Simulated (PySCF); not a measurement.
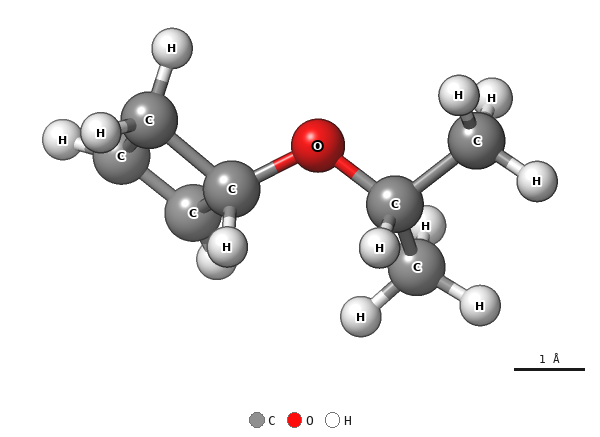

*The structure as given in the input (ball-and-stick view, seen at a tilt).*

Run report: C7H12O, excited-state calculation

C7H12O, computed with TDDFT PBE0/def2-SVPD, vertical, gas phase, core orbitals frozen in the response (PySCF 2.14.0).

The geometry comes from this level: GFN2-xTB.

**Input**
```
{"job": {"kind": "uv", "xc": "PBE0", "basis": "def2-SVPD", "nstates": 6, "ntriplets": 2}, "charge": 0, "multiplicity": 1}
C     -1.643110    -1.174103    -0.190335
C     -1.251440     0.217521    -0.690736
C     -2.314452     1.249739    -0.329257
O     -0.039046     0.676100    -0.118866
C      1.122632     0.001834    -0.514745
C      1.667285    -1.102339     0.373469
C      2.792878    -0.449377     0.639201
C      2.423674     0.773393    -0.152402
H     -2.625977    -1.439929    -0.570547
H     -0.928343    -1.921201    -0.526207
H     -1.671458    -1.176832     0.896615
H     -1.133748     0.179371    -1.789389
H     -2.437873     1.281913     0.749811
H     -3.262583     0.991936    -0.792561
H     -2.004910     2.233519    -0.670880
H      1.061450    -0.280145    -1.577306
H      1.265549    -2.056133     0.662609
H      3.678588    -0.681309     1.202354
H      3.072222     1.026443    -0.989658
H      2.223513     1.660276     0.443782
```

The first line tells a small driver script what to run in PySCF; the rest is the geometry in Å.

Machine: 1 CPU thread, shared host.

Run as:
```bash
OMP_NUM_THREADS=1 python <driver script> task.json out
```

**The program's output**
```
coarse grid: 16128 points
cycle   1  E = -348.3351145152  dE =  9.847e-01  |g| = 6.098e-01  |ddm| = 6.988e+00
cycle   2  E = -348.2733443626  dE =  6.177e-02  |g| = 8.412e-01  |ddm| = 2.382e+00
cycle   3  E = -348.4167633036  dE = -1.434e-01  |g| = 1.177e-01  |ddm| = 1.431e+00
cycle   4  E = -348.4193694766  dE = -2.606e-03  |g| = 3.508e-02  |ddm| = 2.125e-01
cycle   5  E = -348.4196490494  dE = -2.796e-04  |g| = 6.396e-03  |ddm| = 8.055e-02
cycle   6  E = -348.4196564364  dE = -7.387e-06  |g| = 3.436e-03  |ddm| = 2.161e-02
cycle   7  E = -348.4196593280  dE = -2.892e-06  |g| = 6.926e-04  |ddm| = 7.728e-03
final grid: 154128 points
cycle   8  E = -348.4792573113  dE = -4.606e-05  |g| = 1.200e-02  |ddm| = 1.687e-01
cycle   9  E = -348.4792308342  dE =  2.648e-05  |g| = 1.685e-02  |ddm| = 4.155e-02
cycle  10  E = -348.4792887452  dE = -5.791e-05  |g| = 1.776e-03  |ddm| = 2.196e-02
cycle  11  E = -348.4792894524  dE = -7.072e-07  |g| = 1.873e-04  |ddm| = 3.061e-03
cycle  12  E = -348.4792894599  dE = -7.515e-09  |g| = 4.660e-05  |ddm| = 6.964e-04
cycle  13  E = -348.4792894603  dE = -3.877e-10  |g| = 2.497e-05  |ddm| = 1.651e-04
```

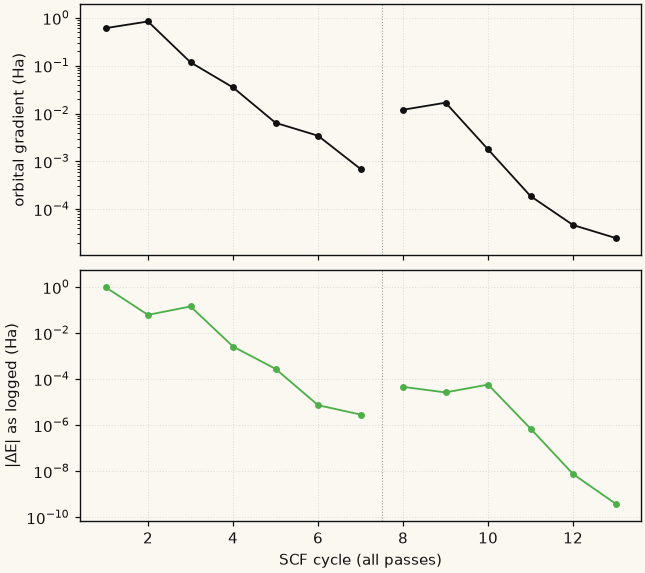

*Convergence of the self-consistent field: orbital gradient and size of the energy change against the SCF cycle. The dotted line marks the change from a coarse to the final integration grid.*

The first 7 cycles use a coarse grid, the final grid takes over at cycle 8, and the field converges after 13 cycles in all.

```
converged SCF energy = -348.4792894603

Static polarisability (au): isotropic 86.237, principal 70.941 84.399 103.372

Singlet excitations
state   eV       nm        f      main configurations
  1   6.0607    204.6   0.00909   H->L 0.77, H-1->L 0.20
  2   6.9318    178.9   0.01829   H->L+1 0.88
  3   7.0128    176.8   0.15987   H-1->L 0.64, H->L 0.17
  4   7.2587    170.8   0.00867   H->L+2 0.46, H-1->L+1 0.27, H->L+3 0.13
  5   7.4249    167.0   0.00443   H->L+3 0.67, H->L+2 0.24
  6   7.4714    165.9   0.00854   H-1->L+1 0.56, H->L+2 0.19, H->L+3 0.12

Triplet excitations (Tamm-Dancoff, eV): 4.2997 5.8332
```

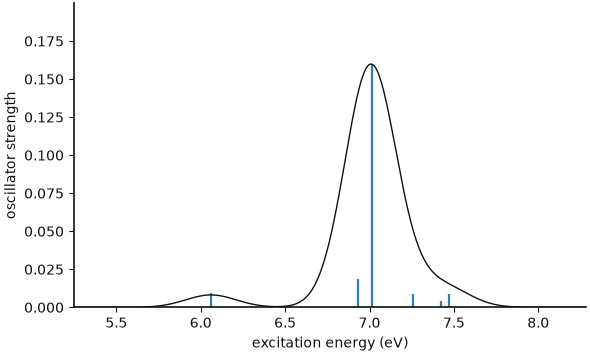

*Computed excitations as sticks (degenerate states added up, dark ones marked on the axis), with a Gaussian envelope of 0.35 eV full width at half maximum, scaled to the tallest.*

Of the 6 states the lowest lies at 6.06 eV (f = 0.009); the strongest line is at 7.01 eV, or 177 nm (f = 0.160).

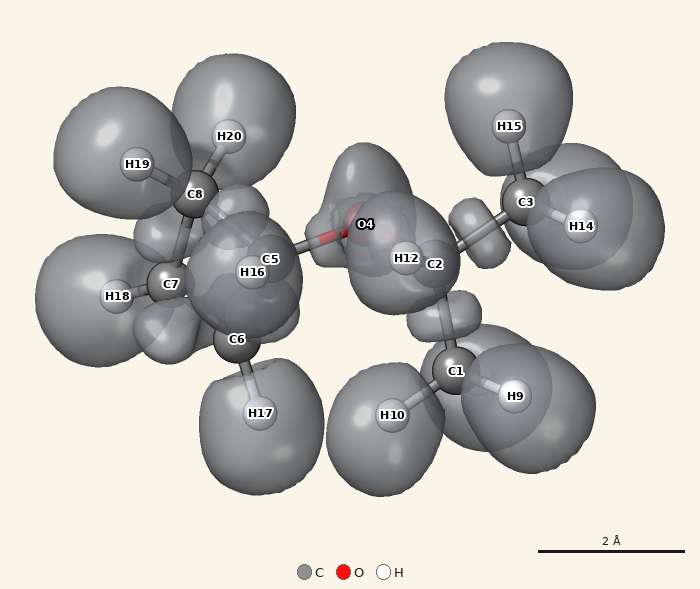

*Isosurface of the ELF at 0.75 (grey), seen at a tilt. Core shells and regions of very low density are left out.*

Values along the shortest contacts: C–C (1.33 Å): the ELF peaks at about 0.90 between the atoms (a multiple bond by its length, whose ELF region spreads away from the axis). C–O (1.40 Å): the ELF peaks at about 0.90 between the atoms, which marks a polar covalent bond.

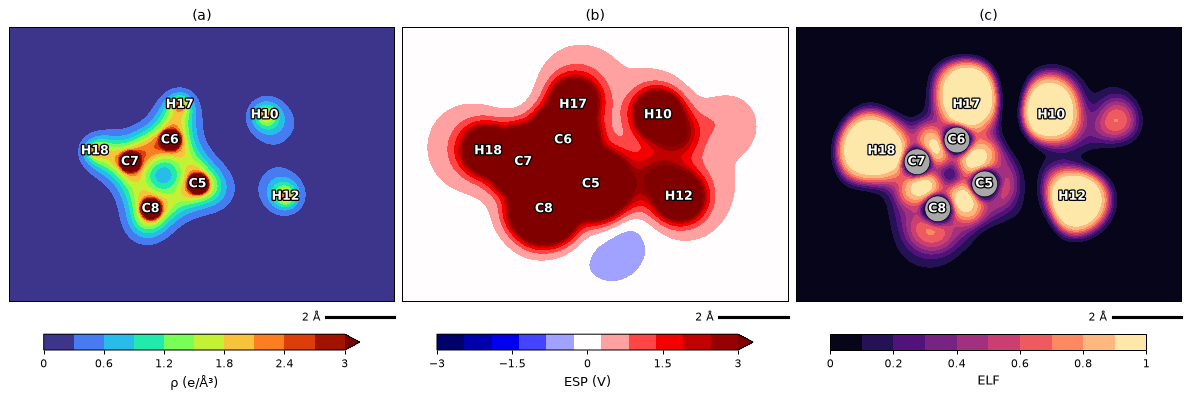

*(a) total electron density; (b) molecular electrostatic potential; (c) ELF on the plane of atoms C5, C6 and H17. Grey discs, where drawn, cover atomic cores.*

The section cuts through C and H sites. C–C (1.33 Å): ρ at the midpoint is about 2.3 e/Å³; the ELF peaks at about 0.90 between the atoms; a double or triple bond. C–H (1.07 Å): ρ is about 2 e/Å³ halfway; the ELF climbs to about 1 towards the hydrogen, as it does in any bond to H; a covalent bond by its length.

**Summary**

```csv
quantity,value
outcome,converged
total energy,−348.479289 hartree
HOMO,−7.12 eV
LUMO,0.22 eV
dipole moment,1.05 D
mean polarisability,86.24 a.u.
lowest singlet excitation,6.06 eV
wall time,99 s
peak memory,1 GiB
```

Hardware used: one thread of Arm Neoverse N1. The machine was shared with other jobs.
